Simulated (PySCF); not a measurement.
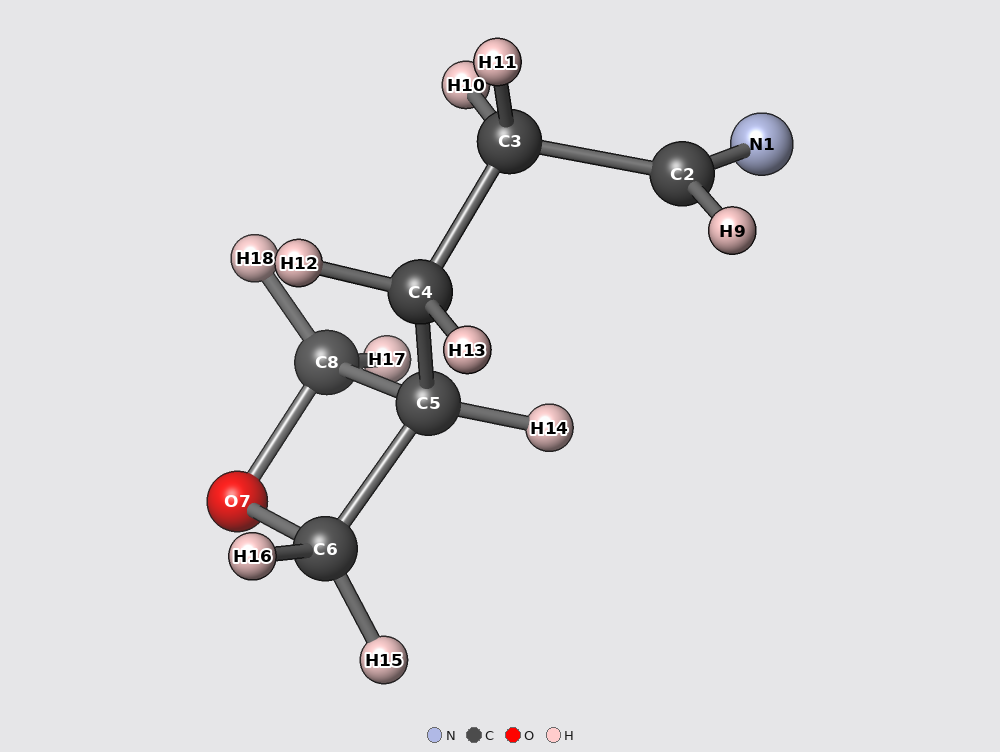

Charge 0, doublet. The computed structure is the end point of a GFN2-xTB optimisation. No frequency run is at hand to confirm it as a minimum. Properties computed with UKS B3LYP, pcH-1 on C H N O, non-relativistic (PySCF 2.14.0).

Give the isotropic hyperfine couplings (Fermi-contact term alone) of N1, C2, C3, C4, C5, C6, O7, C8, H9, H10, H11, H12, H13, H14, H15, H16, H17, H18.

```json
{"atom": "N1", "isotope": "14N", "a_iso (MHz)": "21.8"}
{"atom": "C2", "isotope": "13C", "a_iso (MHz)": "−67.7"}
{"atom": "C3", "isotope": "13C", "a_iso (MHz)": "100.7"}
{"atom": "C4", "isotope": "13C", "a_iso (MHz)": "−5.1"}
{"atom": "C5", "isotope": "13C", "a_iso (MHz)": "0.3"}
{"atom": "C6", "isotope": "13C", "a_iso (MHz)": "0.1"}
{"atom": "O7", "isotope": "17O", "a_iso (MHz)": "0.0"}
{"atom": "C8", "isotope": "13C", "a_iso (MHz)": "0.1"}
{"atom": "H9", "isotope": "1H", "a_iso (MHz)": "252.2"}
{"atom": "H10", "isotope": "1H", "a_iso (MHz)": "−9.1"}
{"atom": "H11", "isotope": "1H", "a_iso (MHz)": "−7.1"}
{"atom": "H12", "isotope": "1H", "a_iso (MHz)": "8.2"}
{"atom": "H13", "isotope": "1H", "a_iso (MHz)": "−0.1"}
{"atom": "H14", "isotope": "1H", "a_iso (MHz)": "0.4"}
{"atom": "H15", "isotope": "1H", "a_iso (MHz)": "−0.2"}
{"atom": "H16", "isotope": "1H", "a_iso (MHz)": "−0.1"}
{"atom": "H17", "isotope": "1H", "a_iso (MHz)": "0.1"}
{"atom": "H18", "isotope": "1H", "a_iso (MHz)": "0.1"}
```

The PySCF run behind this (18 atoms in its input) needed 87 s of wall time on one thread of Arm Neoverse V1, with a peak memory of 0.97 GiB. The host was shared with other jobs.
